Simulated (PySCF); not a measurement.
```xyz
3
charge 0, multiplicity 1
No    0.0000    0.0000   -0.0088
H     1.6799    0.0000    1.1301
H    -1.6799    0.0000    1.1301
```

What structure does this define?

The molecule is NoH₂. The point group is C2v. Coordination: 1 No bent.

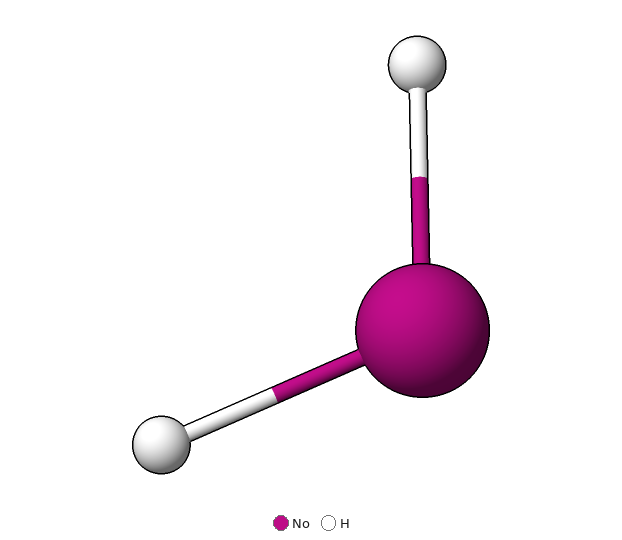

Simulated data, not a measurement (program: PySCF).

Timing: the PySCF run behind this (3 atoms in its input) took 29 s (wall time) on 2 threads of Intel Xeon 6975P-C (Granite Rapids). The host was shared with other jobs, which can slow a run.
